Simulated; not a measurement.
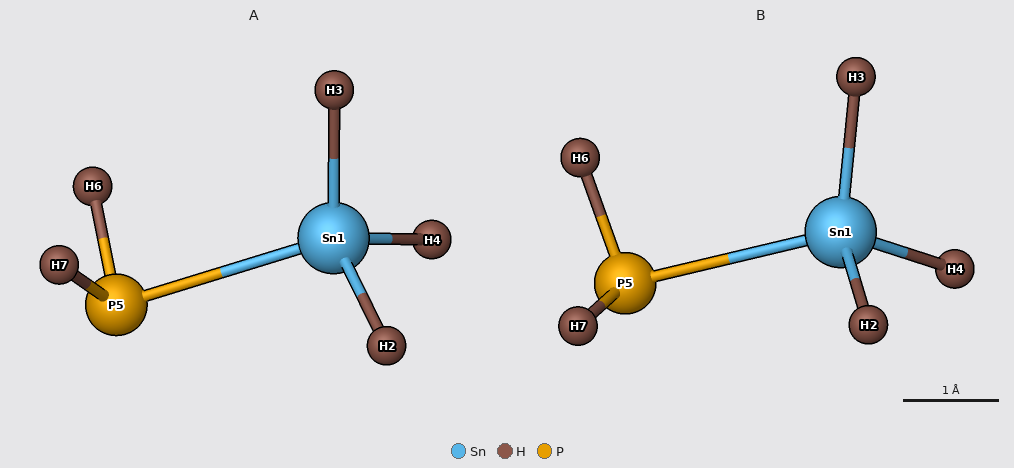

Two geometries of SnPH5, drawn at one scale. One is the start of a relaxation, the other its converged end. A ball-and-stick model, seen from a free direction.

The calculation used RKS PBE0-D4/def2-TZVP. Set-up: force threshold 0.005 eV/Å; at most 200 steps.

Question: Which geometry has the lower energy?

Answer: Structure A is the relaxed one. It is one of the separated products of a reaction. The largest moves after the best rigid fit, 0.69 Å, are those of H6 and H7. Largest moves by element: H 0.69 Å, P 0.33 Å, Sn 0.10 Å. Near-neighbour distances that change, for instance: Sn1–H2 1.716 → 1.707 Å. Among the angles between lasting bonds that change: H2–Sn1–H4 107.1° → 109.4°. Among other motions, groups turn about Sn1–P5 by about 50°. Over 15 accepted moves (20 points after the start) the energy falls by 0.031 eV. The largest force component goes from 0.26 to 0.0022 eV/Å. The line search rejected the trial steps at points 1, 4, 7, 11, 14 of the run, counted from 0. Cost: 22 s on 4 threads of Intel Xeon Platinum 8375C @ 2.90GHz (shared host).
